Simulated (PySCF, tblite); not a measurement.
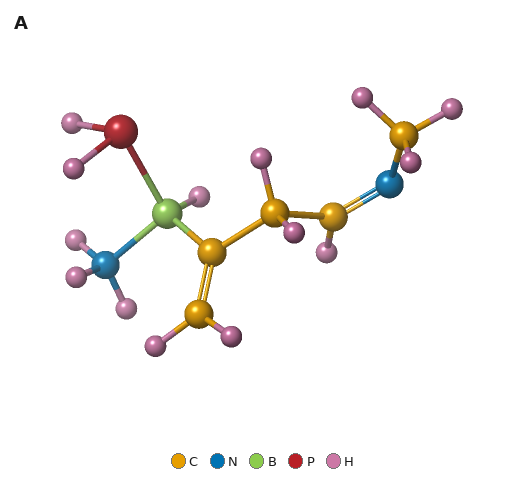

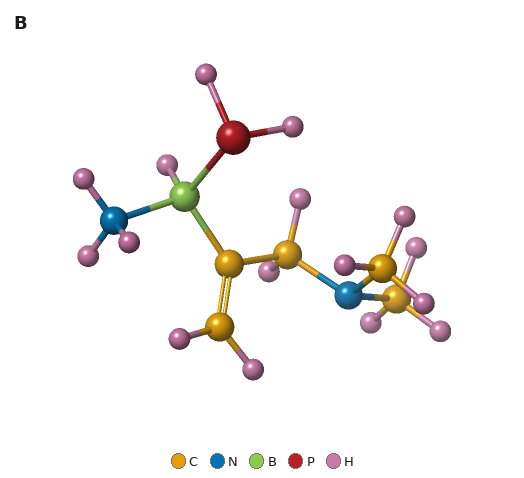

Two related species, optimised with GFN2-xTB; properties computed with PySCF 2.14.0. Both: charge 0, singlet.

Identify both.

Answer. A is C5H14BN2P (C=C(C/C=N\C)[B@@H-]([NH3+])P), B is C5H16BN2P (C=C(CN(C)C)[B@@H-]([NH3+])P).

Compare them. With PBE0/pcSseg-1: dipole moment (D), HOMO–LUMO gap (eV), HOMO energy (Kohn–Sham orbital) (eV), shielding of B (ppm), Hirshfeld charge of B (e), IAO charge of B (e). With GFN2-xTB: mean B–C length (Å), mean B–H length (Å), mean B–N length (Å), mean B–P length (Å).

| quantity | A | B |
| --- | --- | --- |
| dipole moment (D) | 6.37 | 4.43 |
| HOMO–LUMO gap (eV) | 6.20 | 5.92 |
| HOMO energy (Kohn–Sham orbital) (eV) | −6.26 | −5.84 |
| shielding of B (ppm) | 117.6 | 118.8 |
| Hirshfeld charge of B (e) | −0.02 | −0.02 |
| IAO charge of B (e) | −0.22 | −0.21 |
| mean B–C length (Å) | 1.597 | 1.596 |
| mean B–H length (Å) | 1.189 | 1.189 |
| mean B–N length (Å) | 1.630 | 1.636 |
| mean B–P length (Å) | 1.984 | 1.999 |

Each is one conformer, and GFN2-xTB frequency runs at these geometries show minima.

The geometry is semi-empirical. Around B, P such bond lengths and angles can be off by a tenth of an ångström or more and by several degrees, and values that hang on the shape move with them.

Wall times with 23 to 25 atoms in the input: PBE0/pcSseg-1 NMR shielding in PySCF (2 runs), 1.9 to 2.1 min each. They ran on one thread of Arm Neoverse N1. The times give a sense of scale. The hosts were shared with other jobs.
